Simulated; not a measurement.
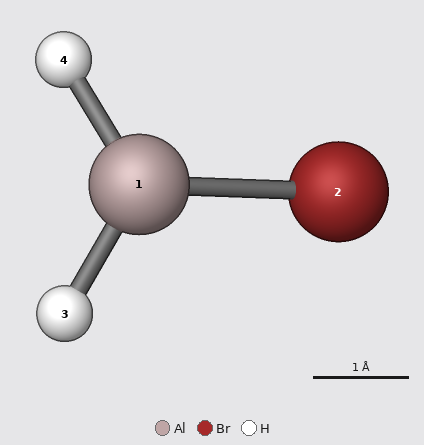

Figure 1. The structure as given in the input (ball-and-stick view, seen at a tilt; atoms are numbered from 1 in the order of the input). Sticks mark near contacts. Bond lengths as drawn: Al–Br 2.27 Å and Al–H 1.57 Å.

## Run report: AlH₂Br, single-point calculation

The run: single-point calculation of AlH₂Br. Method and program: B3LYP/def2-SVP, RKS.

## Input file
```yaml
crystal:
  periodic: [false, false, false]
  atoms:
    - symbol: Al
      position_ang: [0.684640, -0.383160, -0.745870]
    - symbol: Br
      position_ang: [-0.825310, -0.714970, -2.402290]
    - symbol: H
      position_ang: [1.692520, 0.792680, -1.009340]
    - symbol: H
      position_ang: [1.260790, -1.700490, -0.109680]
basis:
  gaussian:
    orbitals: def2-SVP
    ghost_atoms: [{symbol: Al, position_ang: [-0.686680, 0.540550, 1.199500]}, {symbol: I, position_ang: [-2.125960, 1.465380, 3.067690]}]
hamiltonian: {xc: {name: B3LYP}}
```

Run on 1 thread of Intel Xeon @ 2.70GHz, 189 GiB of memory available, shared host.

Run as:
```bash
dft run run.yaml --threads 1 --pin off --max-ram 2610MiB --events-out events.jsonl --progress --plain --runs-dir runs
```

## What the program printed
```
Functional definition: B3LYP
  name "B3LYP"
  parameter a0 = 0.2
  parameter ax = 0.72
  parameter ac = 0.81
  exchange = (1 - a0 - ax)*slater_x + ax*b88_x + a0*exact_x
  correlation = (1 - ac)*vwn_rpa_c + ac*lyp_c
1046 factors; their error is unknown
mean field evaluation 1: about -76666.7803 eV, gradient 1.3e1 eV
mean field evaluation 2: about -76667.1644 eV, gradient 9.0e0 eV
mean field evaluation 4: about -76667.4464 eV, gradient 2.5e-1 eV
mean field evaluation 8: about -76667.6821 eV, gradient 1.3e-1 eV
mean field -76667.68209802 eV, -2817.4853498810 hartree, gradient 4.6e-5 eV, S^2 0.000000; 0 other end points of the search recorded, 0 dependent functions left out
reference -76667.68235232 eV, -2817.4853592263 hartree; 25, 25 occupied and 79, 79 virtual orbitals, 1046 factors
Total energy: -76667.68235232 eV, -2817.4853592263 hartree
```

## Key numbers

```csv
quantity,value
outcome,converged
total energy,−2817.485359 hartree
basis functions,104
SCF solution under orbital rotations,stable
wall time,3.3 s
peak memory,0.21 GiB
```
